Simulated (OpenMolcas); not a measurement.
Run report: C₂H₂Cl₂Sn, single-point calculation (part 1 of 3)

System: C₂H₂Cl₂Sn, SMILES C#[C][SnH]([Cl])[Cl].
Method: CASSCF/ANO-RCC-VDZP, DKH2 (OpenMolcas 26.06).

The geometry comes from this level: PBE0-D4/def2-TZVP.

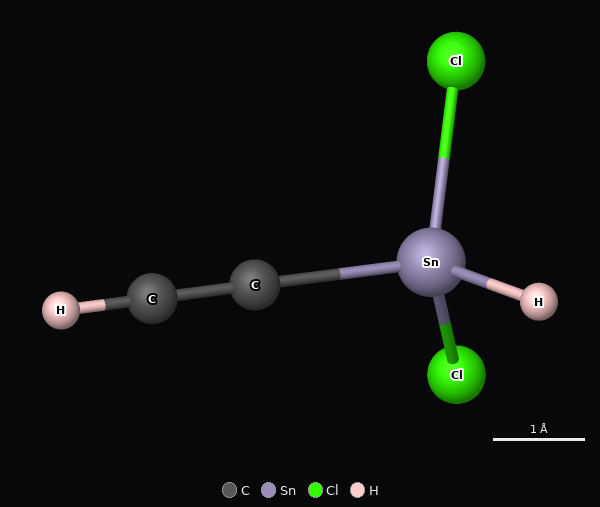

Figure 1. The input geometry (ball-and-stick view, seen at a tilt). Sticks mark near contacts.

## Input file
```
&GATEWAY
  Coord = geom.xyz
  Basis = ANO-RCC-MB
  Group = NoSym

&SEWARD

&RASSCF
  FileOrb = $CurrDir/step1.LocOrb
  Alter = 2
  1 38 49
  1 50 53
  Spin = 1
  Nactel = 2 0 0
  Inactive = 48
  Ras2 = 2
  OrbListing = Nothing
>>> COPY $Project.RunFile RUNFIL1
>>> COPY $Project.RasOrb INPORB

&GATEWAY
  Coord = geom.xyz
  Basis = ANO-RCC-VDZP
  Group = NoSym
  RICD

&SEWARD
>>> COPY $Project.RunFile RUNFIL2

&EXPBAS

&RASSCF
  FileOrb = $Project.ExpOrb
  Spin = 1
  Nactel = 2 0 0
  Inactive = 48
  Ras2 = 2
  OrbListing = Nothing
```

## File geom.xyz
```
7

C     -1.668000     1.349700     0.386500
C     -0.744900     0.592400     0.224500
Sn     0.833800    -0.704500    -0.025300
Cl     0.163900    -2.365900    -1.482000
Cl     2.540200     0.448400    -1.069500
H     -2.485300     2.020900     0.525300
H      1.421600    -1.409000     1.394900
```

Hardware: 1 thread of Intel Xeon (Granite Rapids), 64 GiB of memory available, shared host.

Launched with:
```bash
export MOLCAS_MEM=1860
pymolcas step2.input > step2.log
```

## Output
```
--- Start Module: gateway ---

                                              &GATEWAY

                       available to each process: 1.9 GB of memory, 1 thread

++    Symmetry information:
      ---------------------

                    Character Table for C1

                             E
                    a        1  x, y, xy, Rz, z, xz, Ry, yz, Rx, I
--

++    Basis set information:
      ----------------------

      Basis set label: C.ANO-RCC...2S1P.

      Electronic valence basis set:
      ------------------
      Associated Effective Charge   6.000000 au
      Associated Actual Charge      6.000000 au
      Nuclear Model: Point charge

      Shell  nPrim  nBasis  Cartesian Spherical Contaminant
         s      14       2        X
         p       9       1        X

      Basis set label: SN.ANO-RCC...5S4P2D.

      Electronic valence basis set:
      ------------------
      Associated Effective Charge  50.000000 au
      Associated Actual Charge     50.000000 au
      Nuclear Model: Point charge

      Shell  nPrim  nBasis  Cartesian Spherical Contaminant
         s      22       5        X
         p      19       4        X
         d      13       2                 X

      Basis set label: CL.ANO-RCC...3S2P.

      Electronic valence basis set:
      ------------------
      Associated Effective Charge  17.000000 au
      Associated Actual Charge     17.000000 au
      Nuclear Model: Point charge

      Shell  nPrim  nBasis  Cartesian Spherical Contaminant
         s      17       3        X
         p      12       2        X

      Basis set label: H.ANO-RCC...1S.

      Electronic valence basis set:
      ------------------
      Associated Effective Charge   1.000000 au
      Associated Actual Charge      1.000000 au
      Nuclear Model: Point charge

      Shell  nPrim  nBasis  Cartesian Spherical Contaminant
         s       8       1        X
--

++    Molecular structure info:
      -------------------------

                    ************************************************
                    **** Cartesian Coordinates / bohr, angstrom ****
                    ************************************************

     Center  Label                x              y              z                     x              y              z
        1      C1              -3.152063       2.550563       0.730379             -1.668000       1.349700       0.386500
        2      C2              -1.407657       1.119474       0.424244             -0.744900       0.592400       0.224500
        3      SN3              1.575654      -1.331312      -0.047810              0.833800      -0.704500      -0.025300
        4      CL4              0.309726      -4.470903      -2.800574              0.163900      -2.365900      -1.482000
        5      CL5              4.800282       0.847353      -2.021062              2.540200       0.448400      -1.069500
        6      H6              -4.696536       3.818948       0.992673             -2.485300       2.020900       0.525300
        7      H7               2.686435      -2.662624       2.635979              1.421600      -1.409000       1.394900

                    ***************************************
                    *    InterNuclear Distances / bohr    *
                    ***************************************

               1 C1            2 C2            3 SN3           4 CL4           5 CL5           6 H6
    1 C1       0.000000
    2 C2       2.276991        0.000000
    3 SN3      6.166510        3.889644        0.000000
    4 CL4      8.587934        6.678410        4.363177        0.000000
    5 CL5      8.585520        6.677730        4.363317        7.004040        0.000000
    6 H6       2.015687        4.292668        8.182185       10.400626       10.397237        0.000000
    7 H7       8.055848        5.996468        3.195145        6.202800        6.202929        9.960898

               7 H7
    7 H7       0.000000

                    *******************************************
                    *    InterNuclear Distances / angstrom    *
                    *******************************************

               1 C1            2 C2            3 SN3           4 CL4           5 CL5           6 H6
    1 C1       0.000000
    2 C2       1.204932        0.000000
    3 SN3      3.263176        2.058311        0.000000
    4 CL4      4.544539        3.534063        2.308894        0.000000
    5 CL5      4.543261        3.533703        2.308968        3.706379        0.000000
    6 H6       1.066656        2.271582        4.329826        5.503774        5.501981        0.000000
    7 H7       4.262971        3.173194        1.690798        3.282380        3.282448        5.271080

               7 H7
    7 H7       0.000000

                    **************************************
                    *    Valence Bond Angles / degree    *
                    **************************************
                          Atom centers                 Phi
                      2 C2       1 C1       6 H6       179.75
--

            Nuclear Potential Energy            663.50410054 au

--- Stop Module: gateway /rc=_RC_ALL_IS_WELL_ ---

--- Start Module: seward ---

                                              &SEWARD

                       available to each process: 1.9 GB of memory, 1 thread

               SEWARD will generate:
                  Multipole Moment integrals up to order  2
                  Kinetic Energy integrals
                  Nuclear Attraction integrals (point charge)
                  One-Electron Hamiltonian integrals
                  Velocity integrals
                  Relativistic Douglas-Kroll-Hess integrals:
                    - Parametrization         : EXP
                    - DKH order of Hamiltonian: 2
                    - DKH order of Properties : 0
                         - multipole moment operators
                         - electric potential operators
                         - contact operators
                  Orbital angular momentum around (  1.4402  -1.1171  -0.7265 )
                  Velocity quadrupole around (  1.4402  -1.1171  -0.7265 )
                  Atomic mean-field integrals
                  Two-Electron Repulsion integrals

                   Integrals are discarded if absolute value <: 1.00E-14
                   Integral cutoff threshold is set to       <: 1.00E-16

            Nuclear Potential Energy            663.50410054 au

      Basis set specifications :
      Symmetry species         a
      Basis functions           57

--- Stop Module: seward /rc=_RC_ALL_IS_WELL_ ---
--- Module seward spent 6 seconds ---

--- Start Module: rasscf ---

                                              &RASSCF

                       available to each process: 1.9 GB of memory, 1 thread

      Header of the ONEINT file:
      --------------------------

      OrdInt status: non-squared

      Cartesian coordinates in angstrom:
      -----------------------------------------------------
      No.  Label        X            Y            Z
      -----------------------------------------------------
       1   C1        -1.66800000   1.34970000   0.38650000
       2   C2        -0.74490000   0.59240000   0.22450000
       3   SN3        0.83380000  -0.70450000  -0.02530000
       4   CL4        0.16390000  -2.36590000  -1.48200000
       5   CL5        2.54020000   0.44840000  -1.06950000
       6   H6        -2.48530000   2.02090000   0.52530000
       7   H7         1.42160000  -1.40900000   1.39490000
      -----------------------------------------------------
      Nuclear repulsion energy =  663.50410054

++    Wave function specifications:
      -----------------------------

      Number of closed shell electrons          96
      Number of electrons in active shells       2
      Max number of holes in RAS1 space          0
      Max nr of electrons in RAS3 space          0
      Number of inactive orbitals               48
      Number of active orbitals                  2
      Number of secondary orbitals               7
      Spin quantum number                      0.0
      State symmetry                             1
--

++    Orbital specifications:
      -----------------------

      Symmetry species                           1
                                                 a
      Frozen orbitals                            0
      Inactive orbitals                         48
      Active orbitals                            2
      RAS1 orbitals                              0
      RAS2 orbitals                              2
      RAS3 orbitals                              0
      Secondary orbitals                         7
      Deleted orbitals                           0
      Number of basis functions                 57
--

++    CI expansion specifications:
      ----------------------------

      Number of CSFs                             3
      Number of spin combinations                3
      Number of determinants                     4
      Number of root(s) required                 1
      Root chosen for geometry opt.              1
      CI root used                               1

      highest root included in the CI            1
      max. size of the explicit Hamiltonian      3
--

++    Optimization specifications:
      ----------------------------

      RASSCF algorithm: Conventional
      Maximum number of macro iterations       200
      Maximum number of SX iterations          100
      Threshold for RASSCF energy            1.000E-08
      Threshold for max MO rotation          1.000E-01
      Threshold for max BLB element          1.000E-04
      Level shift parameter                  5.000E-01
      Make Quasi-Newton update
--

      The MO-coefficients are taken from the file:
      step1.LocOrb
      Title:Localised orbitals

      Total molecular charge    0.00

      Molecular orbitals exchanged:
        In symmetry  1 :  38  49
        In symmetry  1 :  50  53

      ************************************************************************************************************************
      *                                            Wave function control section                                             *
      ************************************************************************************************************************

                                         RASSCF iterations: Energy and convergence statistics
                                         ----------------------------------------------------

          iter iter root      energy       change     param      element    value   shift minimum  type update hh:mm:ss
 Nr of preliminary CI iterations:   1
      Total energies have been shifted. Add                -7000.00 au
        1   1    7    1  -171.02898991    0.00E+00   2.37E-01*  40  49 1  3.21E-04*  0.00   0.00    SX    NO    0:00:00
        2   1    6    1  -171.02938056   -3.91E-04* -1.95E-01*  41  49 1  4.22E-04*  0.00   0.00    SX    NO    0:00:00
        3   1    8    1  -171.02981861   -4.38E-04*  3.41E-01*  44  49 1 -1.05E-03*  0.00   0.00    SX    NO    0:00:00
        4   1    9    1  -171.03298815   -3.17E-03*  5.34E-01*  44  49 1 -6.36E-03*  0.00   0.00    SX    NO    0:00:00
        5   1   10    1  -171.04632487   -1.33E-02*  1.52E-01*  44  49 1 -9.66E-03*  0.00   0.00    SX    NO    0:00:00
        6   1    9    1  -171.04994081   -3.62E-03*  2.01E-01*  44  49 1 -6.98E-03*  0.00   2.13    QN   YES    0:00:00
        7   1    9    1  -171.05292912   -2.99E-03* -8.41E-02   41  50 1  7.39E-03*  0.00   1.31    QN   YES    0:00:00
        8   1    9    1  -171.05386691   -9.38E-04*  7.79E-02   41  50 1  6.87E-03*  0.00   2.10    QN   YES    0:00:00
        9   1    9    1  -171.05471639   -8.49E-04*  5.42E-02   49  56 1  3.10E-03*  0.00   1.85    LS   YES    0:00:00
       10   1    9    1  -171.05494522   -2.29E-04*  2.26E-02   49  52 1  2.53E-03*  0.00   1.24    QN   YES    0:00:00
       11   1    8    1  -171.05511449   -1.69E-04*  1.40E-02   40  50 1  1.27E-03*  0.00   1.65    LS   YES    0:00:00
       12   1    8    1  -171.05514663   -3.21E-05* -5.65E-03   40  50 1  2.01E-03*  0.00   1.06    QN   YES    0:00:00
       13   1    7    1  -171.05516643   -1.98E-05*  5.27E-03   49  56 1 -7.69E-04*  0.00   1.53    QN   YES    0:00:00
       14   1    7    1  -171.05517241   -5.98E-06*  1.68E-03   47  54 1 -7.47E-04*  0.00   0.94    QN   YES    0:00:00
       15   1    7    1  -171.05517320   -7.93E-07* -3.92E-04   47  54 1  2.43E-04*  0.00   0.89    QN   YES    0:00:00
       16   1    6    1  -171.05517329   -8.90E-08* -5.87E-04   47  54 1 -1.75E-04*  0.00   2.50    LS   YES    0:00:00
       17   1    7    1  -171.05517321    8.18E-08*  1.64E-04   47  54 1 -3.31E-04*  0.00   0.19    SX   YES    0:00:00
       18   1    6    1  -171.05517334   -1.37E-07*  3.65E-04   41  50 1 -8.39E-05   0.00   0.98    QN   YES    0:00:00
       19   1    6    1  -171.05517337   -2.52E-08* -3.82E-04   47  54 1 -8.99E-05   0.00   2.50    QN   YES    0:00:00
       20   1    5    1  -171.05517338   -1.04E-08*  1.02E-04   40  50 1 -2.91E-05   0.00   0.83    QN   YES    0:00:00
       21   1    5    1  -171.05517338   -3.08E-09   9.76E-05   47  54 1 -3.64E-05   0.00   1.38    QN   YES    0:00:00
      Convergence after 21 iterations
       22   1    5    1  -171.05517338   -1.26E-09   9.76E-05   47  54 1 -1.06E-05   0.00   1.38    QN   YES    0:00:00

      ************************************************************************************************************************
                                                      Wave function printout:
                       occupation of active orbitals, and spin coupling of open shells (u,d: Spin up or down)
      ************************************************************************************************************************

      Note: transformation to natural orbitals
      has been made, which may change the order of the CSFs.

      printout of CI-coefficients larger than  0.05 for root  1
      energy=   -7171.055173
      conf/sym  11     Coeff  Weight
             1  20   0.98304 0.96638
             3  02  -0.18337 0.03362

      Natural orbitals and occupation numbers for root  1
      sym 1:   1.932751   0.067249

      ************************************************************************************************************************
      *                                                    Final results                                                     *
      ************************************************************************************************************************

++    Final optimization conditions:
      ------------------------------

      Average CI energy                           -7171.05517338
      RASSCF energy for state  1                  -7171.05517338
      Super-CI energy                                -0.00000000
      RASSCF energy change                           -0.00000000
      Max change in MO coefficients              -1.123E-04
      Max non-diagonal density matrix element     9.759E-05
      Maximum BLB matrix element                 -1.061E-05
      (orbital pair  47,  54 in symmetry   1)
      Norm of electronic gradient            2.715E-05
--

      Final state energy(ies):
      ------------------------

::    RASSCF root number  1 Total energy:  -7171.05517338
      Von Neumann Entropy (Root   1) =  0.21225

      Mulliken population analysis for root number:  1
      -----------------------------------------------

++    Molecular charges:
      ------------------

      Mulliken charges per centre
      ---------------------------

                C1      C2      SN3     CL4     CL5     H6      H7
      Total    6.1960  6.3491 48.7880 17.4135 17.4135  0.7892  1.0507

      N-E     -0.1960 -0.3491  1.2120 -0.4135 -0.4135  0.2108 -0.0507

      Total electronic charge=   98.000000

      Total            charge=   -0.000000
--

      Expectation values of various properties for root number:  1
      -----------------------------------------------------------

++    Molecular properties:
      ---------------------

      Charge (e):
                      =   -0.0000
      Dipole Moment (debye):
      Origin of the operator (angstrom)=    0.7621   -0.5911   -0.3845
                   X= -1.2957E+00               Y=  6.4874E-01               Z=  3.0436E+00           Total=  3.3709E+00
      Quadrupole Moment (debye*angstrom):
      Origin of the operator (angstrom)=    0.7621   -0.5911   -0.3845
                  XX= -6.9470E+01              XY= -6.6740E+00              XZ=  2.7947E-02              YY= -7.1569E+01
                  YZ= -1.0312E+00              ZZ= -7.0478E+01
      In traceless form (debye*angstrom)
                  XX=  1.5536E+00              XY= -1.0011E+01              XZ=  4.1920E-02              YY= -1.5952E+00
                  YZ= -1.5467E+00              ZZ=  4.1625E-02
--

      LoProp population analysis for root number:  1
      -----------------------------------------------

++    LoProp analysis:
      ----------------

++    Static properties:
      ------------------

      LoProp Charges per center

                   C1       C2       SN3      CL4      CL5      H6       H7
      Nuclear      6.0000   6.0000  50.0000  17.0000  17.0000   1.0000   1.0000
      Electronic  -6.1144  -6.2951 -49.0350 -17.3194 -17.3195  -0.8545  -1.0622
```

The OpenMolcas run behind this (7 atoms in its input) took 24 s on one thread of Intel Xeon 6975P-C (Granite Rapids). The machine was shared with other jobs, which can slow a run.
